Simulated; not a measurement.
```xyz
5

Br   -0.9706    0.7978    0.9536
Cl   -3.7164   -1.0036   -0.1819
N    -4.3418    1.5026    1.5789
Si   -3.1851    0.6219    0.9220
H    -4.1231    2.3235    2.1384
```

Geometry: B3LYP/6-31G*.

Theory: isolated molecule in a Gaussian basis; Kohn-Sham density functional theory, functional PBE0.

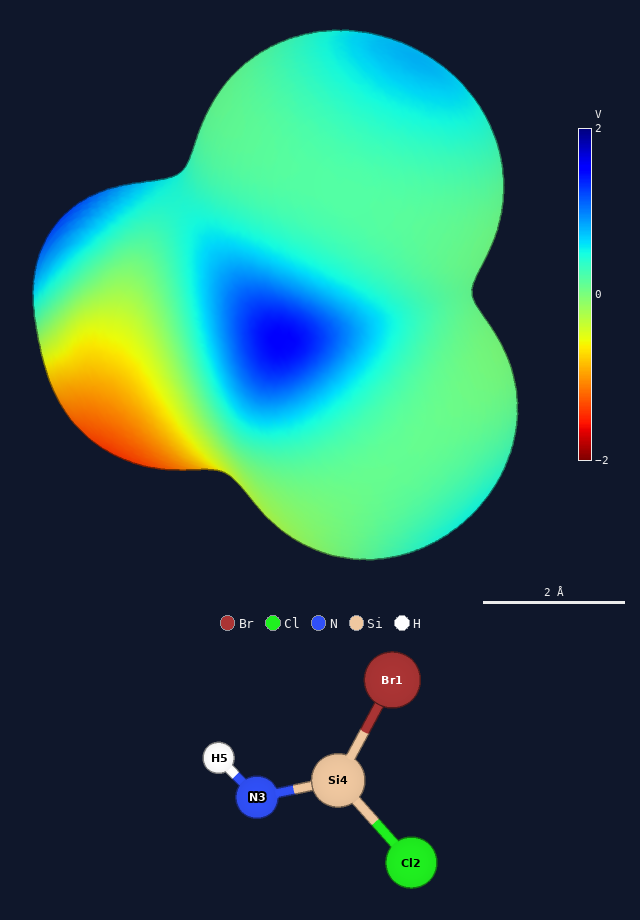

BrClHNSi (SMILES N=[Si](Cl)Br). The electrostatic potential painted on the density surface at 0.001 e/bohr³, seen at a tilt; the colour scale runs from red (negative) to blue (positive). The bare structure is drawn below in the same view.

**Which sites attract a positive test charge, and which a negative one?**

A positive charge is drawn to the negative regions and a negative charge to the positive ones. The most negative region (about −1.5 V) lies over N3, the most positive (about +1.5 V) over Si4. Br1 shows a σ-hole: about +0.8 V at the tip opposite its bond, against about +0.1 V on its flanks. Cl2 shows a σ-hole: about +0.5 V at the tip opposite its bond, against about 0.0 V on its flanks. N3 is a likely acceptor of a hydrogen bond.

The run behind this (5 atoms in its input) took 7.5 s on 2 threads of Arm Neoverse V1. Launch command: `dft run input.yaml --threads 2 --pin off --max-ram 4350MiB --events-out events.jsonl --progress --plain --runs-dir runs`. The host was shared, so the time is rough. The program was a development build.
